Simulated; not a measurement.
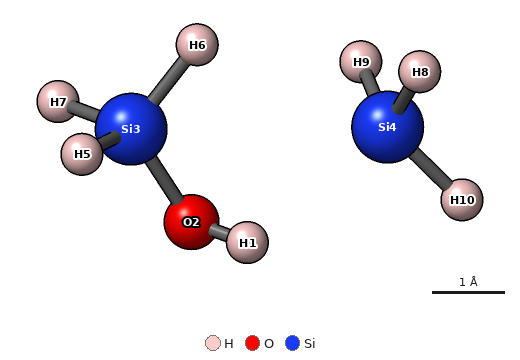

Figure 1. The starting structure (ball-and-stick view, seen at a tilt; atoms are numbered from 1 in the order of the input).

Molecular dynamics of Si2H7O (part 1 of 3)

The run: molecular dynamics of Si2H7O, multiplicity 2. Method and program: UKS LDA/def2-SVP.

It belongs to a series of runs on one base structure; here: dynamics from the highest image of the converged band. Figures and captions count atoms from 1; the log counts them from 0 in places.

## Output
```
Engine: dft, x86_64-unknown-linux-gnu
Functional definition: SPW92
  exchange = slater_x
  correlation = pw_c
941 factors; their error is unknown
mean field evaluation 1: about -17823.1141 eV, gradient 3.7e1 eV
mean field evaluation 2: about -17779.1913 eV, gradient 1.0e2 eV
mean field evaluation 4: about -17828.3564 eV, gradient 3.3e0 eV
mean field evaluation 8: about -17828.4414 eV, gradient 4.5e-2 eV
mean field evaluation 16: about -17828.3723 eV, gradient 2.5e-5 eV
mean field -17828.37232583 eV, -655.1805984694 hartree, gradient 2.5e-5 eV, S^2 0.751295; 0 other end points of the search recorded, 0 dependent functions left out
the calculation of the forces begins
reference -17828.37236170 eV, -655.1805997876 hartree; 22, 21 occupied and 63, 64 virtual orbitals, 941 factors
md step     0: t =     0.00 fs  T =   300.0 K  F+E_penalty+E_count = -17828.37232583 eV  E_kin = 0.310224 eV  conserved = -17828.06210183 eV  (26 SCF iters)
these checks for a lower state are left out or cut short: starts, cluster_reference, orbital_swaps, neighbouring_geometries, increment
941 factors; their error is unknown
mean field -17828.36819650 eV, -655.1804467195 hartree, gradient 1.1e-5 eV, S^2 0.751299; 0 other end points of the search recorded, 0 dependent functions left out
the calculation of the forces begins
reference -17828.36823236 eV, -655.1804480373 hartree; 22, 21 occupied and 63, 64 virtual orbitals, 941 factors
md step     1: t =     0.50 fs  T =   296.1 K  F+E_penalty+E_count = -17828.36819650 eV  E_kin = 0.306158 eV  conserved = -17828.06203867 eV  (28 SCF iters)
[... from here on the SCF iterations and repeated set-up lines of each step are left out, up to the last step ...]
md step     2: t =     1.00 fs  T =   285.2 K  F+E_penalty+E_count = -17828.35675556 eV  E_kin = 0.294873 eV  conserved = -17828.06188280 eV  (28 SCF iters)
md step     3: t =     1.50 fs  T =   269.6 K  F+E_penalty+E_count = -17828.34042887 eV  E_kin = 0.278746 eV  conserved = -17828.06168314 eV  (28 SCF iters)
md step     4: t =     2.00 fs  T =   252.3 K  F+E_penalty+E_count = -17828.32234987 eV  E_kin = 0.260858 eV  conserved = -17828.06149185 eV  (28 SCF iters)
md step     5: t =     2.50 fs  T =   236.1 K  F+E_penalty+E_count = -17828.30553340 eV  E_kin = 0.244182 eV  conserved = -17828.06135119 eV  (28 SCF iters)
md step     6: t =     3.00 fs  T =   223.3 K  F+E_penalty+E_count = -17828.29219610 eV  E_kin = 0.230909 eV  conserved = -17828.06128694 eV  (28 SCF iters)
md step     7: t =     3.50 fs  T =   214.7 K  F+E_penalty+E_count = -17828.28334777 eV  E_kin = 0.222044 eV  conserved = -17828.06130334 eV  (28 SCF iters)
md step     8: t =     4.00 fs  T =   210.2 K  F+E_penalty+E_count = -17828.27873057 eV  E_kin = 0.217349 eV  conserved = -17828.06138147 eV  (28 SCF iters)
md step     9: t =     4.50 fs  T =   208.5 K  F+E_penalty+E_count = -17828.27713001 eV  E_kin = 0.215648 eV  conserved = -17828.06148163 eV  (28 SCF iters)
md step    10: t =     5.00 fs  T =   208.3 K  F+E_penalty+E_count = -17828.27699957 eV  E_kin = 0.215443 eV  conserved = -17828.06155634 eV  (28 SCF iters)
md step    11: t =     5.50 fs  T =   208.5 K  F+E_penalty+E_count = -17828.27719171 eV  E_kin = 0.215619 eV  conserved = -17828.06157249 eV  (28 SCF iters)
md step    12: t =     6.00 fs  T =   208.8 K  F+E_penalty+E_count = -17828.27744870 eV  E_kin = 0.215914 eV  conserved = -17828.06153479 eV  (28 SCF iters)
md step    13: t =     6.50 fs  T =   209.7 K  F+E_penalty+E_count = -17828.27831110 eV  E_kin = 0.216820 eV  conserved = -17828.06149089 eV  (28 SCF iters)
md step    14: t =     7.00 fs  T =   211.7 K  F+E_penalty+E_count = -17828.28039352 eV  E_kin = 0.218891 eV  conserved = -17828.06150301 eV  (27 SCF iters)
md step    15: t =     7.50 fs  T =   214.6 K  F+E_penalty+E_count = -17828.28346339 eV  E_kin = 0.221863 eV  conserved = -17828.06160065 eV  (27 SCF iters)
md step    16: t =     8.00 fs  T =   216.9 K  F+E_penalty+E_count = -17828.28602461 eV  E_kin = 0.224274 eV  conserved = -17828.06175047 eV  (27 SCF iters)
md step    17: t =     8.50 fs  T =   216.6 K  F+E_penalty+E_count = -17828.28581633 eV  E_kin = 0.223938 eV  conserved = -17828.06187783 eV  (27 SCF iters)
md step    18: t =     9.00 fs  T =   211.8 K  F+E_penalty+E_count = -17828.28094150 eV  E_kin = 0.219029 eV  conserved = -17828.06191239 eV  (27 SCF iters)
md step    19: t =     9.50 fs  T =   202.2 K  F+E_penalty+E_count = -17828.27092609 eV  E_kin = 0.209096 eV  conserved = -17828.06182965 eV  (27 SCF iters)
md step    20: t =    10.00 fs  T =   189.0 K  F+E_penalty+E_count = -17828.25712177 eV  E_kin = 0.195469 eV  conserved = -17828.06165237 eV  (27 SCF iters)
md step    21: t =    10.50 fs  T =   175.0 K  F+E_penalty+E_count = -17828.24235913 eV  E_kin = 0.180925 eV  conserved = -17828.06143451 eV  (27 SCF iters)
md step    22: t =    11.00 fs  T =   163.3 K  F+E_penalty+E_count = -17828.23009914 eV  E_kin = 0.168859 eV  conserved = -17828.06123986 eV  (27 SCF iters)
md step    23: t =    11.50 fs  T =   157.0 K  F+E_penalty+E_count = -17828.22343197 eV  E_kin = 0.162310 eV  conserved = -17828.06112227 eV  (27 SCF iters)
md step    24: t =    12.00 fs  T =   157.7 K  F+E_penalty+E_count = -17828.22421848 eV  E_kin = 0.163104 eV  conserved = -17828.06111452 eV  (23 SCF iters)
md step    25: t =    12.50 fs  T =   165.7 K  F+E_penalty+E_count = -17828.23257460 eV  E_kin = 0.171354 eV  conserved = -17828.06122025 eV  (28 SCF iters)
md step    26: t =    13.00 fs  T =   179.3 K  F+E_penalty+E_count = -17828.24683299 eV  E_kin = 0.185424 eV  conserved = -17828.06140862 eV  (28 SCF iters)
md step    27: t =    13.50 fs  T =   195.7 K  F+E_penalty+E_count = -17828.26403954 eV  E_kin = 0.202419 eV  conserved = -17828.06162027 eV  (28 SCF iters)
md step    28: t =    14.00 fs  T =   211.9 K  F+E_penalty+E_count = -17828.28088758 eV  E_kin = 0.219102 eV  conserved = -17828.06178586 eV  (28 SCF iters)
md step    29: t =    14.50 fs  T =   225.3 K  F+E_penalty+E_count = -17828.29478961 eV  E_kin = 0.232933 eV  conserved = -17828.06185612 eV  (28 SCF iters)
md step    30: t =    15.00 fs  T =   234.8 K  F+E_penalty+E_count = -17828.30461634 eV  E_kin = 0.242786 eV  conserved = -17828.06183082 eV  (28 SCF iters)
md step    31: t =    15.50 fs  T =   240.7 K  F+E_penalty+E_count = -17828.31068199 eV  E_kin = 0.248920 eV  conserved = -17828.06176192 eV  (28 SCF iters)
md step    32: t =    16.00 fs  T =   243.9 K  F+E_penalty+E_count = -17828.31395320 eV  E_kin = 0.252233 eV  conserved = -17828.06171975 eV  (28 SCF iters)
md step    33: t =    16.50 fs  T =   244.9 K  F+E_penalty+E_count = -17828.31501545 eV  E_kin = 0.253278 eV  conserved = -17828.06173717 eV  (28 SCF iters)
md step    34: t =    17.00 fs  T =   243.5 K  F+E_penalty+E_count = -17828.31358081 eV  E_kin = 0.251794 eV  conserved = -17828.06178708 eV  (28 SCF iters)
md step    35: t =    17.50 fs  T =   238.9 K  F+E_penalty+E_count = -17828.30888509 eV  E_kin = 0.247077 eV  conserved = -17828.06180809 eV  (28 SCF iters)
md step    36: t =    18.00 fs  T =   231.0 K  F+E_penalty+E_count = -17828.30060129 eV  E_kin = 0.238846 eV  conserved = -17828.06175500 eV  (28 SCF iters)
md step    37: t =    18.50 fs  T =   220.4 K  F+E_penalty+E_count = -17828.28953565 eV  E_kin = 0.227908 eV  conserved = -17828.06162735 eV  (28 SCF iters)
md step    38: t =    19.00 fs  T =   209.1 K  F+E_penalty+E_count = -17828.27765075 eV  E_kin = 0.216186 eV  conserved = -17828.06146500 eV  (27 SCF iters)
md step    39: t =    19.50 fs  T =   199.4 K  F+E_penalty+E_count = -17828.26746757 eV  E_kin = 0.206145 eV  conserved = -17828.06132273 eV  (28 SCF iters)
md step    40: t =    20.00 fs  T =   193.4 K  F+E_penalty+E_count = -17828.26121466 eV  E_kin = 0.199968 eV  conserved = -17828.06124638 eV  (28 SCF iters)
md step    41: t =    20.50 fs  T =   192.3 K  F+E_penalty+E_count = -17828.26009556 eV  E_kin = 0.198835 eV  conserved = -17828.06126031 eV  (23 SCF iters)
md step    42: t =    21.00 fs  T =   195.9 K  F+E_penalty+E_count = -17828.26389214 eV  E_kin = 0.202529 eV  conserved = -17828.06136329 eV  (28 SCF iters)
md step    43: t =    21.50 fs  T =   202.5 K  F+E_penalty+E_count = -17828.27097922 eV  E_kin = 0.209450 eV  conserved = -17828.06152949 eV  (28 SCF iters)
md step    44: t =    22.00 fs  T =   209.9 K  F+E_penalty+E_count = -17828.27873716 eV  E_kin = 0.217024 eV  conserved = -17828.06171331 eV  (28 SCF iters)
md step    45: t =    22.50 fs  T =   215.1 K  F+E_penalty+E_count = -17828.28428772 eV  E_kin = 0.222430 eV  conserved = -17828.06185801 eV  (28 SCF iters)
md step    46: t =    23.00 fs  T =   216.1 K  F+E_penalty+E_count = -17828.28539436 eV  E_kin = 0.223480 eV  conserved = -17828.06191443 eV  (28 SCF iters)
md step    47: t =    23.50 fs  T =   212.1 K  F+E_penalty+E_count = -17828.28122903 eV  E_kin = 0.219366 eV  conserved = -17828.06186274 eV  (28 SCF iters)
md step    48: t =    24.00 fs  T =   203.9 K  F+E_penalty+E_count = -17828.27263530 eV  E_kin = 0.210899 eV  conserved = -17828.06173596 eV  (28 SCF iters)
md step    49: t =    24.50 fs  T =   193.4 K  F+E_penalty+E_count = -17828.26161355 eV  E_kin = 0.200008 eV  conserved = -17828.06160573 eV  (28 SCF iters)
md step    50: t =    25.00 fs  T =   182.5 K  F+E_penalty+E_count = -17828.25022074 eV  E_kin = 0.188681 eV  conserved = -17828.06153985 eV  (28 SCF iters)
md step    51: t =    25.50 fs  T =   172.1 K  F+E_penalty+E_count = -17828.23954612 eV  E_kin = 0.177993 eV  conserved = -17828.06155351 eV  (28 SCF iters)
md step    52: t =    26.00 fs  T =   162.4 K  F+E_penalty+E_count = -17828.22948224 eV  E_kin = 0.167884 eV  conserved = -17828.06159872 eV  (28 SCF iters)
md step    53: t =    26.50 fs  T =   152.6 K  F+E_penalty+E_count = -17828.21942816 eV  E_kin = 0.157823 eV  conserved = -17828.06160547 eV  (28 SCF iters)
md step    54: t =    27.00 fs  T =   142.9 K  F+E_penalty+E_count = -17828.20933012 eV  E_kin = 0.147794 eV  conserved = -17828.06153563 eV  (28 SCF iters)
md step    55: t =    27.50 fs  T =   134.3 K  F+E_penalty+E_count = -17828.20027199 eV  E_kin = 0.138867 eV  conserved = -17828.06140506 eV  (28 SCF iters)
md step    56: t =    28.00 fs  T =   128.6 K  F+E_penalty+E_count = -17828.19425823 eV  E_kin = 0.132990 eV  conserved = -17828.06126854 eV  (28 SCF iters)
md step    57: t =    28.50 fs  T =   127.8 K  F+E_penalty+E_count = -17828.19339153 eV  E_kin = 0.132204 eV  conserved = -17828.06118756 eV  (28 SCF iters)
md step    58: t =    29.00 fs  T =   133.2 K  F+E_penalty+E_count = -17828.19892453 eV  E_kin = 0.137720 eV  conserved = -17828.06120403 eV  (27 SCF iters)
md step    59: t =    29.50 fs  T =   144.4 K  F+E_penalty+E_count = -17828.21060224 eV  E_kin = 0.149277 eV  conserved = -17828.06132515 eV  (22 SCF iters)
md step    60: t =    30.00 fs  T =   159.6 K  F+E_penalty+E_count = -17828.22651757 eV  E_kin = 0.164990 eV  conserved = -17828.06152728 eV  (28 SCF iters)
md step    61: t =    30.50 fs  T =   175.7 K  F+E_penalty+E_count = -17828.24348476 eV  E_kin = 0.181725 eV  conserved = -17828.06176014 eV  (28 SCF iters)
md step    62: t =    31.00 fs  T =   189.4 K  F+E_penalty+E_count = -17828.25783666 eV  E_kin = 0.195879 eV  conserved = -17828.06195719 eV  (28 SCF iters)
md step    63: t =    31.50 fs  T =   197.7 K  F+E_penalty+E_count = -17828.26646794 eV  E_kin = 0.204413 eV  conserved = -17828.06205518 eV  (28 SCF iters)
md step    64: t =    32.00 fs  T =   199.0 K  F+E_penalty+E_count = -17828.26784472 eV  E_kin = 0.205831 eV  conserved = -17828.06201412 eV  (28 SCF iters)
md step    65: t =    32.50 fs  T =   194.2 K  F+E_penalty+E_count = -17828.26261526 eV  E_kin = 0.200773 eV  conserved = -17828.06184203 eV  (28 SCF iters)
md step    66: t =    33.00 fs  T =   185.5 K  F+E_penalty+E_count = -17828.25343990 eV  E_kin = 0.191832 eV  conserved = -17828.06160817 eV  (28 SCF iters)
md step    67: t =    33.50 fs  T =   176.5 K  F+E_penalty+E_count = -17828.24391218 eV  E_kin = 0.182497 eV  conserved = -17828.06141498 eV  (28 SCF iters)
md step    68: t =    34.00 fs  T =   169.9 K  F+E_penalty+E_count = -17828.23700396 eV  E_kin = 0.175665 eV  conserved = -17828.06133920 eV  (28 SCF iters)
md step    69: t =    34.50 fs  T =   166.8 K  F+E_penalty+E_count = -17828.23390346 eV  E_kin = 0.172518 eV  conserved = -17828.06138572 eV  (28 SCF iters)
md step    70: t =    35.00 fs  T =   166.8 K  F+E_penalty+E_count = -17828.23393234 eV  E_kin = 0.172441 eV  conserved = -17828.06149124 eV  (28 SCF iters)
md step    71: t =    35.50 fs  T =   168.2 K  F+E_penalty+E_count = -17828.23547394 eV  E_kin = 0.173896 eV  conserved = -17828.06157746 eV  (28 SCF iters)
md step    72: t =    36.00 fs  T =   169.8 K  F+E_penalty+E_count = -17828.23716154 eV  E_kin = 0.175561 eV  conserved = -17828.06160103 eV  (28 SCF iters)
md step    73: t =    36.50 fs  T =   171.2 K  F+E_penalty+E_count = -17828.23857677 eV  E_kin = 0.177011 eV  conserved = -17828.06156558 eV  (28 SCF iters)
md step    74: t =    37.00 fs  T =   172.8 K  F+E_penalty+E_count = -17828.24021820 eV  E_kin = 0.178711 eV  conserved = -17828.06150705 eV  (28 SCF iters)
md step    75: t =    37.50 fs  T =   175.5 K  F+E_penalty+E_count = -17828.24295929 eV  E_kin = 0.181491 eV  conserved = -17828.06146828 eV  (28 SCF iters)
md step    76: t =    38.00 fs  T =   179.8 K  F+E_penalty+E_count = -17828.24737773 eV  E_kin = 0.185897 eV  conserved = -17828.06148093 eV  (28 SCF iters)
md step    77: t =    38.50 fs  T =   185.4 K  F+E_penalty+E_count = -17828.25325050 eV  E_kin = 0.191693 eV  conserved = -17828.06155763 eV  (28 SCF iters)
md step    78: t =    39.00 fs  T =   191.2 K  F+E_penalty+E_count = -17828.25936482 eV  E_kin = 0.197680 eV  conserved = -17828.06168502 eV  (27 SCF iters)
md step    79: t =    39.50 fs  T =   195.2 K  F+E_penalty+E_count = -17828.26371803 eV  E_kin = 0.201889 eV  conserved = -17828.06182911 eV  (28 SCF iters)
md step    80: t =    40.00 fs  T =   195.5 K  F+E_penalty+E_count = -17828.26408262 eV  E_kin = 0.202145 eV  conserved = -17828.06193752 eV  (28 SCF iters)
md step    81: t =    40.50 fs  T =   190.4 K  F+E_penalty+E_count = -17828.25884267 eV  E_kin = 0.196887 eV  conserved = -17828.06195532 eV  (28 SCF iters)
md step    82: t =    41.00 fs  T =   179.8 K  F+E_penalty+E_count = -17828.24782990 eV  E_kin = 0.185976 eV  conserved = -17828.06185389 eV  (28 SCF iters)
md step    83: t =    41.50 fs  T =   165.4 K  F+E_penalty+E_count = -17828.23272677 eV  E_kin = 0.171069 eV  conserved = -17828.06165734 eV  (28 SCF iters)
md step    84: t =    42.00 fs  T =   150.1 K  F+E_penalty+E_count = -17828.21665194 eV  E_kin = 0.155207 eV  conserved = -17828.06144514 eV  (28 SCF iters)
md step    85: t =    42.50 fs  T =   137.0 K  F+E_penalty+E_count = -17828.20294003 eV  E_kin = 0.141632 eV  conserved = -17828.06130812 eV  (28 SCF iters)
md step    86: t =    43.00 fs  T =   128.1 K  F+E_penalty+E_count = -17828.19375361 eV  E_kin = 0.132462 eV  conserved = -17828.06129137 eV  (22 SCF iters)
md step    87: t =    43.50 fs  T =   123.8 K  F+E_penalty+E_count = -17828.18939662 eV  E_kin = 0.128029 eV  conserved = -17828.06136739 eV  (28 SCF iters)
md step    88: t =    44.00 fs  T =   123.1 K  F+E_penalty+E_count = -17828.18871972 eV  E_kin = 0.127254 eV  conserved = -17828.06146580 eV  (28 SCF iters)
md step    89: t =    44.50 fs  T =   124.4 K  F+E_penalty+E_count = -17828.19017937 eV  E_kin = 0.128651 eV  conserved = -17828.06152851 eV  (28 SCF iters)
md step    90: t =    45.00 fs  T =   126.9 K  F+E_penalty+E_count = -17828.19273929 eV  E_kin = 0.131198 eV  conserved = -17828.06154114 eV  (28 SCF iters)
md step    91: t =    45.50 fs  T =   130.2 K  F+E_penalty+E_count = -17828.19613016 eV  E_kin = 0.134604 eV  conserved = -17828.06152567 eV  (28 SCF iters)
md step    92: t =    46.00 fs  T =   134.4 K  F+E_penalty+E_count = -17828.20054216 eV  E_kin = 0.139027 eV  conserved = -17828.06151512 eV  (28 SCF iters)
md step    93: t =    46.50 fs  T =   139.8 K  F+E_penalty+E_count = -17828.20611301 eV  E_kin = 0.144579 eV  conserved = -17828.06153364 eV  (28 SCF iters)
md step    94: t =    47.00 fs  T =   146.0 K  F+E_penalty+E_count = -17828.21252810 eV  E_kin = 0.150939 eV  conserved = -17828.06158895 eV  (28 SCF iters)
md step    95: t =    47.50 fs  T =   152.0 K  F+E_penalty+E_count = -17828.21887929 eV  E_kin = 0.157206 eV  conserved = -17828.06167374 eV  (28 SCF iters)
md step    96: t =    48.00 fs  T =   156.7 K  F+E_penalty+E_count = -17828.22379802 eV  E_kin = 0.162034 eV  conserved = -17828.06176370 eV  (28 SCF iters)
md step    97: t =    48.50 fs  T =   158.6 K  F+E_penalty+E_count = -17828.22584736 eV  E_kin = 0.164025 eV  conserved = -17828.06182217 eV  (28 SCF iters)
md step    98: t =    49.00 fs  T =   156.9 K  F+E_penalty+E_count = -17828.22410370 eV  E_kin = 0.162293 eV  conserved = -17828.06181050 eV  (27 SCF iters)
```

Timing: the LDA/def2-SVP dynamics run behind this (10 atoms in its input) needed 2.1 min (wall time) on 2 threads of AMD EPYC 9R14 (Zen 4), with a peak memory of 0.17 GiB. The command was `dft run input.yaml --threads 2 --pin off --max-ram 3072MiB --backend cpu --events-out ev --progress --plain --runs-dir out`. The host was shared, and the program was a development build.
